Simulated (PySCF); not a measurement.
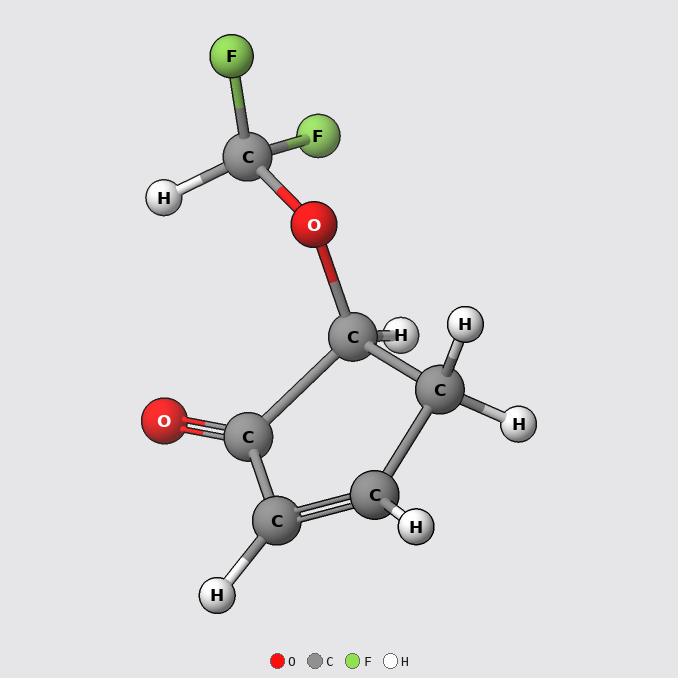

Geometry: a frame of a GFN2-xTB molecular-dynamics simulation, not a minimum. Properties computed with PBE0/pcSseg-1, gas phase (PySCF 2.14.0).

### Give the HOMO energy (Kohn–Sham orbital) at this level.

−7.26 eV.

### Estimate the LUMO energy (Kohn–Sham orbital).

−1.99 eV.

### What is the dipole moment?

4.10 D.

The PBE0/pcSseg-1 NMR shielding run behind this (16 atoms in its input) took 87 s (wall time) on one thread (processor not recorded).
